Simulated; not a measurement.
## Changed inputs in constrained RPA: Te2Os (1T sheet)

What does U in Te2Os (1T sheet) depend on besides the window?

Calculated with an electronic-structure code; constrained RPA on PBE, plane waves, PAW.

### 1. The starting structure

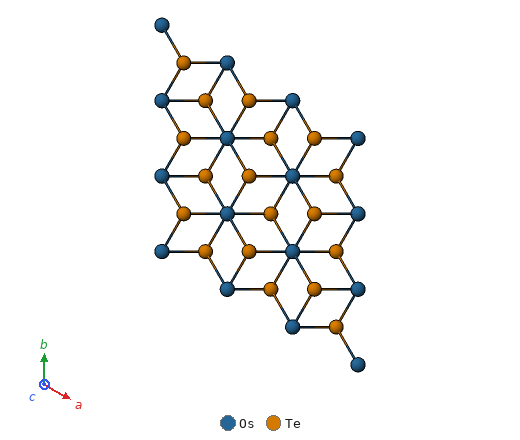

The starting structure, seen from above (osmium blue, tellurium orange). 3×3×1 cells are drawn. Some periodic images of atoms are drawn too.

The cell holds 3 atoms: 1 Os and 2 Te. Its edges and angles: a = 3.863 Å, b = 3.863 Å, c = 30.489 Å, α = 90.0°, β = 90.0°, γ = 120.0°. Vacuum lies along c.

The structure was relaxed with PBE. The structure was generated from a model, not taken from a measurement. The runs that relaxed it are not among those shown. The program's search for lower electronic states was switched off, so nothing shows that the state found is the lowest. Spin-orbit coupling is left out unless a step names it. The default PAW set here is soft_2. Its files were made with PBE. The Coulomb interaction is cut off across the vacuum.

### 2. Base: Os t2g + anion p, bands v8 to c1, 6×6×1 mesh, medium accuracy

Constrained RPA screens the interaction with every transition except those inside the target bands, which a later many-body model would treat itself.

The input, input.yaml:

```yaml
crystal:
  lattice:
    - [0.0, 2.73149935, 2.73149935]
    - [2.73149935, -2.73149935, 0.0]
    - [17.60259385, 17.60259385, -17.60259385]
  atoms:
    - { symbol: Os, position: [0.0, 0.0, 0.3172382753] }
    - { symbol: Te, position: [0.3333333333, 0.6666666667, 0.3661096691] }
    - { symbol: Te, position: [0.6666666667, 0.3333333333, 0.2683668815] }
  periodic: [true, true, false]
kpoints:
  mp_grid: { grid: [6, 6, 1] }
hamiltonian:
  xc: pbe
scf:
  occupations: { method: gaussian, width: 0.08 }
  n_extra_bands: 19
  max_iter: 150
  lower_state_search: "off"
output:
  crpa:
    kmesh: [6, 6, 1]
    target_bands: [v8, c1]
    projections:
      - { species: Os, l: d, shell: 5, orbitals: [dxz, dyz, dxy] }
      - { species: Te, l: p, shell: 5 }
  local_orbitals:
    kmesh: [12, 12, 1]
    orbitals:
      - { species: Os, l: d, shell: 5, orbitals: [dxz, dyz, dxy] }
      - { species: Te, l: p, shell: 5 }
    window: { bands: [v8, c1] }
    seedname: lo
```

Launch:

```sh
$ dft run input.yaml --threads 8 --pin off --max-ram 14745MiB --backend cpu --events-out ev --progress --plain --runs-dir out
```

Numbers of over 12 decimals in the logs are rounded to 6 here.

What it wrote:

```text
scf.n_extra_bands = 19 over 24 filled bands (N_el = 48.0): the run solves 43 bands
Engine: dft, aarch64-unknown-linux-gnu
Pseudopotentials: kind: paw
Pseudopotential: Os, paw, valence charge 16, recommended cutoff 420 eV (normal), Os.paw
Pseudopotential: Te, paw, valence charge 16, recommended cutoff 420 eV (normal), Te.paw
Functional definition: PBE
  parameter kappa = 0.804
  parameter beta = 0.066725
  exchange = pbe_x(kappa = kappa, mu = beta*pi^2/3)
  correlation = pbe_c(beta = beta)
Crystal: 3 atoms, lattice volume = 394.004 Å³
Basis set: ecut = 420 eV, 7721 PW (Γ)
Bands: 43, of which v1, the nominal top of the filled ones, is band 24 counted from 1 (23 counted from 0)
Symmetry: 12 space group operations
Space group: P-3m1 (ITA 164), of the structure as read, at distance tolerance 7.3e-5 Å
k-points: 7 of 36
Non-local potential: Os, projectors of the file, l = 0: 3, l = 1: 2, l = 2: 2, l = 3: 1
Non-local potential: Te, projectors of the file, l = 0: 2, l = 1: 2, l = 2: 2, l = 3: 2
PAW form: soft (Blöchl's): semilocal exchange-correlation on the pseudo side does not see the compensation charge
PAW one-centre angular grid: Os, 590 points (default); XC on 64 Gauss nodes
PAW one-centre angular grid: Te, 590 points (default); XC on 64 Gauss nodes
Initial density: superposition of atomic densities (neutral atoms: chi_scale 0, normalization atom), corrected by the library's trained network
Initial wavefunctions: pseudopotential atomic-orbital guess
Functional: x = pbe(κ = 0.804, μ = 0.219515), c = pbe(β = 0.066725)
SCF iter   1: F=—  HF=-25343.653529 eV  |F-HF|=—  |Δ(HF+E_count)|=         —  Δρ=3.30e-3  dr2=2.94e-2  ethr=1.77e-3  ⟨swp⟩=11.6  Hψ=2116  notcnv=0  defer=69
preconditioner: auto → LDOS  [metal: Δε(μ)=0.057 eV  Ē_g=11.276 eV  σ=0.080 eV  W_gap=0.38  n_scr=36 (ndim 8)  ℏωp=8.4 eV  f_vac=0.769  D(μ)=7.49/eV (n_scr^D=18)  β→1.0]
SCF iter   2: F=—  HF=-25343.651247 eV  |F-HF|=—  |Δ(HF+E_count)|=   2.28e-3  Δρ=2.65e-3  dr2=1.51e-2  ethr=6.13e-5  ⟨swp⟩=3.0  Hψ=663  notcnv=0  defer=82
SCF iter   3: F=—  HF=-25343.646744 eV  |F-HF|=—  |Δ(HF+E_count)|=   4.50e-3  Δρ=2.97e-4  dr2=5.28e-4  ethr=3.15e-5  ⟨swp⟩=2.9  Hψ=445  notcnv=0  defer=82
SCF iter   4: F=—  HF=-25343.646737 eV  |F-HF|=—  |Δ(HF+E_count)|=   7.14e-6  Δρ=8.97e-5  dr2=9.81e-5  ethr=1.10e-6  ⟨swp⟩=3.1  Hψ=387  notcnv=0  defer=82
SCF iter   5: F=—  HF=-25343.646741 eV  |F-HF|=—  |Δ(HF+E_count)|=   4.75e-6  Δρ=7.28e-5  dr2=4.85e-5  ethr=2.04e-7  ⟨swp⟩=2.3  Hψ=368  notcnv=0  defer=82
SCF iter   6: F=—  HF=-25343.646736 eV  |F-HF|=—  |Δ(HF+E_count)|=   5.76e-6  Δρ=3.49e-5  dr2=1.00e-5  ethr=1.01e-7  ⟨swp⟩=2.0  Hψ=286  notcnv=0  defer=82
[...]
SCF converged after 8 iterations
Free energy (F): -25343.646738 eV
Harris-Foulkes:  -25343.646738 eV  (|F-HF|=7.24e-9)
Internal energy: -25343.619085 eV  (E = F + TS)
E sigma→0 (E₀):  -25343.632912 eV
Entropy (-TS):   -0.027653 eV (-9.218 meV/atom)
Fermi energy:    -4.572423 eV
--- Per-component energies (eV) ---
  E_band       = -1489.869086
  E_kinetic    = 925.700880
  E_local      = -102143.605278  (includes V_loc(G=0)·N_el)
  E_nonlocal   = -621.768297
  E_hartree    = 50906.240718
  E_xc         = -514.264344
  E_vxc        = -490.900410  (∫ρ·V_xc dr)
  E_paw        = -18337.985358  (= ΣΔE_a)
  E_vpaw       = -971.773787  (= ΣTr[D̂ρ^β])
  E_aug_tail   = -0.000453  (compensation charges beyond the density's cutoff)
  E_ewald      = 44442.063047
  E_smearing   = -0.027653  (= −TS)
  E_closure    = 0.000000  (closes the sum)
  Σ components = -25343.646738   (vs F -25343.646738, Δ=0.00e0)
--- Band table (eV; the first three rows and the last of 7) ---
  k-point 0: bands = [... 20 lower, -6.1603, -5.6585, -5.3027, -4.2827, -4.2827, -1.0408, -1.0408, -0.7572, ... 15 higher]
  k-point 1: bands = [... 20 lower, -6.5184, -5.8262, -5.2454, -4.2486, -4.1416, -2.4997, -1.4917, -0.2196, ... 15 higher]
  k-point 2: bands = [... 20 lower, -6.6296, -6.2773, -5.7961, -4.6709, -4.5496, -2.2177, -1.5496, -0.6442, ... 15 higher]
  k-point 6: bands = [... 20 lower, -7.4151, -7.3754, -5.7853, -4.6373, -4.6373, -2.4738, -2.4738, 0.1148, ... 15 higher]
  the weakly bound empty levels are not read free of the cell's end (no_gap_told)
--- cRPA (band scheme, projected local orbitals): target bands 17..25 (1-based), 9 Wannier function(s), 6×6×1 mesh, 50 bands' worth read of 55 solved, ecut_chi 136.0 eV, v(q+G=0) probe_charge, pair densities all_electron ---
  bands read: the sum over 50 bands ends inside a degenerate multiplet in 1 slot, whose members it reads at an even weight; the widest, k=0: bands 50 to 51 (counted from 1) at 1/2 each
  χ-basis size per q: N_G = 1390..1461
  window electrons = 16.0000, filled by tetrahedron_uncorrected; constrained ε̄⁻¹(q = 0, 0) head = 0.575522; min gauge Gram eig = 0.2911
  Kanamori averages over each shell's own Wannier functions (sites counted from 0, functions from 1):
  Each shell's averages of U are screened by what lies outside the whole window alone: parameters of one model of all the shells.
    Site 0, 5D, 3 of 5 d orbitals (Wannier functions 1, 2, 3; wannier90's mr 2, 3, 5):
      screened: U = 3.3136 eV, U' = 2.5506 eV, J = 0.3641 eV
      screened, to within: U = 5.9e-3 eV, U' = 5.9e-3 eV, J = 6.0e-4 eV
      bare: V = 13.0670 eV, V' = 11.9804 eV, J = 0.5269 eV
    Site 1, 5P, 3 of 3 p orbitals (Wannier functions 4, 5, 6; wannier90's mr 1, 2, 3):
      screened: U = 3.1494 eV, U' = 2.3387 eV, J = 0.2364 eV
      screened, to within: U = 7.2e-3 eV, U' = 7.2e-3 eV, J = 8.3e-4 eV
      bare: V = 9.3848 eV, V' = 7.6728 eV, J = 0.4244 eV
    Site 2, 5P, 3 of 3 p orbitals (Wannier functions 7, 8, 9; wannier90's mr 1, 2, 3):
      screened: U = 3.1494 eV, U' = 2.3387 eV, J = 0.2364 eV
      screened, to within: U = 7.2e-3 eV, U' = 7.2e-3 eV, J = 8.3e-4 eV
      bare: V = 9.3848 eV, V' = 7.6728 eV, J = 0.4244 eV
  Hermiticity witness max|P − P†| over intra, direct and exchange elements: 1.24e-14 eV (screened), 8.89e-16 eV (bare)
  Reality witness max|Im| over intra, direct and exchange elements: 1.06e-11 eV (screened), 1.34e-11 eV (bare)
```

The job ended after 5.3 min (8 threads of Arm Neoverse V2, shared host; peak memory 3.3 GiB).

The column dr2 measures how far the density is from self-consistency, as an energy; F and HF (Harris–Foulkes) agree once it is small.

Numbers from this step:

```yaml
u: 3.314 eV
u_prime_inter_orbital: 2.551 eV
j: 0.3641 eV
bare_v: 13.07 eV
bare_j: 0.5269 eV
stated_bound_on_u: 0.005857 eV
u_over_bare_v: 0.2536
electrons_in_the_window: 16.00
head_of_the_constrained_inverse_dielectric_matrix: 0.5755
least_eigenvalue_of_the_projection_s_overlap: 0.2911
target_functions: 9
bands_in_the_sums: 50
r_m_s_miss_of_the_model_bands: 0.001374 eV
width_of_the_target_bands: 6.489 eV
weight_of_the_projected_orbitals_in_the_window: 0.9378
```

On the Os t2g shell, screening brings the on-site interaction from 13.1 eV down to U = 3.31 eV.

### 3. Changed: 3×3×1 mesh

input.yaml: that of step 2 with these lines changed.

```diff
@@ -21,3 +21,3 @@
   crpa:
-    kmesh: [6, 6, 1]
+    kmesh: [3, 3, 1]
     target_bands: [v8, c1]
@@ -26,8 +26 @@
       - { species: Te, l: p, shell: 5 }
-  local_orbitals:
-    kmesh: [12, 12, 1]
-    orbitals:
-      - { species: Os, l: d, shell: 5, orbitals: [dxz, dyz, dxy] }
-      - { species: Te, l: p, shell: 5 }
-    window: { bands: [v8, c1] }
-    seedname: lo
```

What it wrote:

```text
[...]
Crystal: 3 atoms, lattice volume = 394.004 Å³
Basis set: ecut = 420 eV, 7721 PW (Γ)
Bands: 43, of which v1, the nominal top of the filled ones, is band 24 counted from 1 (23 counted from 0)
[... 1 set-up line as in the run before ...]
[...]
k-points: 7 of 36
[...]
SCF iter   1: F=—  HF=-25343.653529 eV  |F-HF|=—  |Δ(HF+E_count)|=         —  Δρ=3.30e-3  dr2=2.94e-2  ethr=1.77e-3  ⟨swp⟩=11.6  Hψ=2116  notcnv=0  defer=69
[...]
SCF iter   8: F=-25343.646738 eV  HF=-25343.646738 eV  |F-HF|=7.24e-9  |Δ(HF+E_count)|=   2.13e-7  Δρ=3.07e-6  dr2=5.47e-8  ethr=2.08e-10  ⟨swp⟩=22.3  Hψ=2661  notcnv=0
SCF 1 converged in 8 iterations: F = -25343.646738 eV  dr2 = 5.47e-8
[...]
NSCF: frozen V_eff on 3 k-points
[...]
cRPA screening: q 1/9
cRPA screening: q 2/9
cRPA screening: q 6/9 (q-point 5)
cRPA screening: q 8/9 (q-point 6)
SCF converged after 8 iterations
[...]
k-point 6: bands = [... 20 lower, -7.4151, -7.3754, -5.7853, -4.6373, -4.6373, -2.4738, -2.4738, 0.1148, ... 15 higher]
  the weakly bound empty levels are not read free of the cell's end (no_gap_told)
[...]
χ-basis size per q: N_G = 1390..1461
[...]
Site 0, 5D, 3 of 5 d orbitals (Wannier functions 1, 2, 3; wannier90's mr 2, 3, 5):
      screened: U = 3.4163 eV, U' = 2.6445 eV, J = 0.3692 eV
      screened, to within: U = 7.2e-3 eV, U' = 7.2e-3 eV, J = 7.1e-4 eV
      bare: V = 13.1944 eV, V' = 12.1017 eV, J = 0.5308 eV
    Site 1, 5P, 3 of 3 p orbitals (Wannier functions 4, 5, 6; wannier90's mr 1, 2, 3):
      screened: U = 3.1689 eV, U' = 2.3631 eV, J = 0.2325 eV
      screened, to within: U = 8.0e-3 eV, U' = 8.0e-3 eV, J = 9.2e-4 eV
      bare: V = 9.4698 eV, V' = 7.7790 eV, J = 0.4172 eV
    Site 2, 5P, 3 of 3 p orbitals (Wannier functions 7, 8, 9; wannier90's mr 1, 2, 3):
      screened: U = 3.1689 eV, U' = 2.3631 eV, J = 0.2325 eV
      screened, to within: U = 8.0e-3 eV, U' = 8.0e-3 eV, J = 9.2e-4 eV
      bare: V = 9.4698 eV, V' = 7.7790 eV, J = 0.4172 eV
[...]
[key lines of the parts left out:]
Free energy (F): -25343.646738 eV
Fermi energy:    -4.572423 eV
```

The job ended after 44 s (8 threads; peak memory 3.1 GiB; 5.4 min of CPU time).

This step gave:

```yaml
u: 3.416 eV
u_prime_inter_orbital: 2.645 eV
j: 0.3692 eV
bare_v: 13.19 eV
bare_j: 0.5308 eV
stated_bound_on_u: 0.007124 eV
u_over_bare_v: 0.2589
electrons_in_the_window: 16.00
head_of_the_constrained_inverse_dielectric_matrix: 0.5625
least_eigenvalue_of_the_projection_s_overlap: 0.2911
target_functions: 9
bands_in_the_sums: 50
width_of_the_target_bands: 6.489 eV
weight_of_the_projected_orbitals_in_the_window: 0.9378
```

On the Os t2g shell, screening brings the on-site interaction from 13.2 eV down to U = 3.42 eV.

### 4. Changed: smooth pair densities

input.yaml: that of step 3 with these lines changed.

```diff
@@ -21,3 +21,3 @@
   crpa:
-    kmesh: [3, 3, 1]
+    kmesh: [6, 6, 1]
     target_bands: [v8, c1]
@@ -26 +26,2 @@
       - { species: Te, l: p, shell: 5 }
+    pair_densities: pseudo
```

What it wrote:

```text
[...]
Crystal: 3 atoms, lattice volume = 394.004 Å³
Basis set: ecut = 420 eV, 7721 PW (Γ)
Bands: 43, of which v1, the nominal top of the filled ones, is band 24 counted from 1 (23 counted from 0)
[... 1 set-up line as in the run before ...]
[...]
k-points: 7 of 36
[...]
screened, sum over states alone: U = 3.5056 eV, U' = 2.4452 eV, J = 0.3064 eV
      bare: V = 9.3848 eV, V' = 7.6728 eV, J = 0.4244 eV
    Site 2, 5P, 3 of 3 p orbitals (Wannier functions 7, 8, 9; wannier90's mr 1, 2, 3):
      screened: U = 3.1612 eV, U' = 2.3372 eV, J = 0.2407 eV
      screened, to within: U = 5.0e-3 eV, U' = 5.0e-3 eV, J = 9.0e-4 eV
      screened, sum over states alone: U = 3.5056 eV, U' = 2.4452 eV, J = 0.3064 eV
      bare: V = 9.3848 eV, V' = 7.6728 eV, J = 0.4244 eV
[...]
[key lines of the parts left out:]
SCF converged after 8 iterations
Free energy (F): -25343.646738 eV
Fermi energy:    -4.572423 eV
```

Elapsed: 4.9 min, on 8 threads; peak memory 3.2 GiB; 38 min of CPU time.

Numbers from this step:

```yaml
u: 3.333 eV
u_prime_inter_orbital: 2.548 eV
j: 0.3746 eV
bare_v: 13.07 eV
bare_j: 0.5269 eV
stated_bound_on_u: 0.003505 eV
u_over_bare_v: 0.2551
electrons_in_the_window: 16.00
head_of_the_constrained_inverse_dielectric_matrix: 0.5758
least_eigenvalue_of_the_projection_s_overlap: 0.2911
target_functions: 9
bands_in_the_sums: 50
width_of_the_target_bands: 6.489 eV
weight_of_the_projected_orbitals_in_the_window: 0.9378
```

On the Os t2g shell, screening brings the on-site interaction from 13.1 eV down to U = 3.33 eV.

### 5. Changed: accuracy low

input.yaml: that of step 4 with these lines changed.

```diff
@@ -26,2 +26,2 @@
       - { species: Te, l: p, shell: 5 }
-    pair_densities: pseudo
+    accuracy: low
```

What it wrote:

```text
[...]
Crystal: 3 atoms, lattice volume = 394.004 Å³
Basis set: ecut = 420 eV, 7721 PW (Γ)
Bands: 43, of which v1, the nominal top of the filled ones, is band 24 counted from 1 (23 counted from 0)
[... 1 set-up line as in the run before ...]
[...]
k-points: 7 of 36
[...]
screened: U = 3.1497 eV, U' = 2.3392 eV, J = 0.2363 eV
      screened, to within: U = 5.5e-2 eV, U' = 5.5e-2 eV, J = 4.3e-3 eV
      bare: V = 9.3848 eV, V' = 7.6728 eV, J = 0.4244 eV
    Site 2, 5P, 3 of 3 p orbitals (Wannier functions 7, 8, 9; wannier90's mr 1, 2, 3):
      screened: U = 3.1497 eV, U' = 2.3392 eV, J = 0.2363 eV
      screened, to within: U = 5.5e-2 eV, U' = 5.5e-2 eV, J = 4.3e-3 eV
      bare: V = 9.3848 eV, V' = 7.6728 eV, J = 0.4244 eV
[...]
[key lines of the parts left out:]
SCF converged after 8 iterations
Free energy (F): -25343.646738 eV
Fermi energy:    -4.572423 eV
```

Wall time 4.7 min (8 threads); peak memory 3.3 GiB.

This step gave:

```yaml
u: 3.314 eV
u_prime_inter_orbital: 2.551 eV
j: 0.3640 eV
bare_v: 13.07 eV
bare_j: 0.5269 eV
stated_bound_on_u: 0.05389 eV
u_over_bare_v: 0.2536
electrons_in_the_window: 16.00
head_of_the_constrained_inverse_dielectric_matrix: 0.5755
least_eigenvalue_of_the_projection_s_overlap: 0.2911
target_functions: 9
bands_in_the_sums: 50
width_of_the_target_bands: 6.489 eV
weight_of_the_projected_orbitals_in_the_window: 0.9378
```

On the Os t2g shell, screening brings the on-site interaction from 13.1 eV down to U = 3.31 eV.

### 6. Side by side

Times are wall times on 8 threads of Arm Neoverse V2, shared host, good to a factor of about two.

| run | bare V (eV) | U (eV) | J (eV) | bound on U (eV) | width (eV) | time |
| --- | --- | --- | --- | --- | --- | --- |
| target window | 13.07 | 3.314 | 0.364 | 0.0059 | 6.49 | 5.3 min |
| 3×3×1 mesh | 13.19 | 3.416 | 0.369 | 0.0071 | 6.49 | 44 s |
| smooth pair densities | 13.07 | 3.333 | 0.375 | 0.0035 | 6.49 | 4.9 min |
| accuracy low | 13.07 | 3.314 | 0.364 | 0.0539 | 6.49 | 4.7 min |

### 7. Outcome

| Item | Value |
| --- | --- |
| target window | U 3.31 eV, J 0.36 eV |
| 3×3×1 mesh | U 3.42 eV, J 0.37 eV |
| smooth pair densities | U 3.33 eV, J 0.37 eV |
| accuracy low | U 3.31 eV, J 0.36 eV |

3×3×1 mesh moves U by +0.10 eV at 0.14 times the time. Smooth pair densities moves U by +0.02 eV. Accuracy low moves U by +0.00 eV (within the solver's bounds, for the mean over orbitals). The printed bound covers the solver alone, not the mesh, and no denser mesh than the base was run. The parent state is non-magnetic and the interaction static (zero frequency); U depends on the window and the orbitals, so it belongs to this model alone. Spin-orbit coupling, which is strong for atoms this heavy, is left out. A window that holds the anion p bands defines a model with explicit ligands; its U belongs to that model and is not the U of DFT+U.

[Paths, hosts, dates, memory and timing lines, banners, echoed tables and standing remarks are left out of the program output.]

[Logs are printed without paths, hosts, clocks, repeated set-up lines and the standing remarks that a program may print on its own settings, such as how far it seeks lower states.]

[Runs of the session that timed out or met a known fault of the program may be left out.]

[Hosts, paths, dates, database ids (printed as entryN), source tags and the programs' standing remarks are cut or masked in the printed files.]
